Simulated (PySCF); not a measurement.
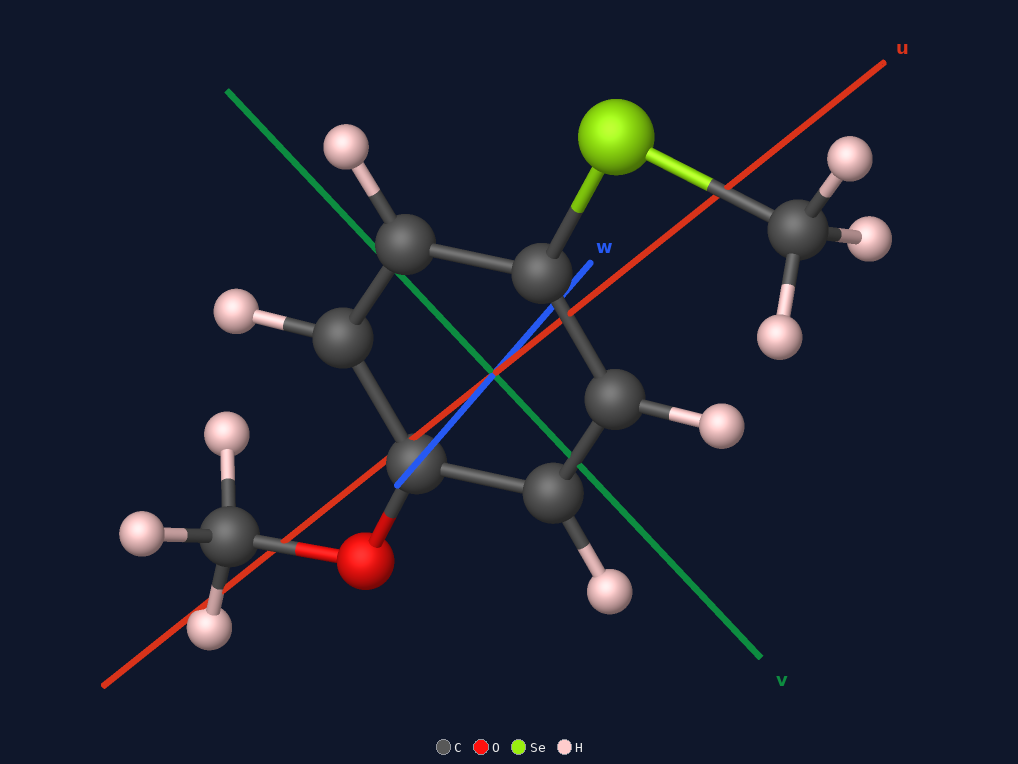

The lines u, v and w are the principal axes of the static dipole polarisability. The geometry was computed by an optimisation with PBE0-D3(BJ)/def2-SVP. No frequency run is at hand to confirm it as a minimum. Method: CAM-B3LYP/def2-SVPD (PySCF 2.14.0).

Along which axis is the molecule most polarisable, and along which least?

Answer. Most along u, least along w.

Give the three principal values.

Answer. u 187.2, v 123.1, w 81.8 bohr³; mean 130.7, anisotropy 91.9 bohr³.

Timing: the TDDFT CAM-B3LYP/def2-SVPD run behind this (20 atoms in its input) needed 5.2 min of wall time on one thread (processor not recorded).
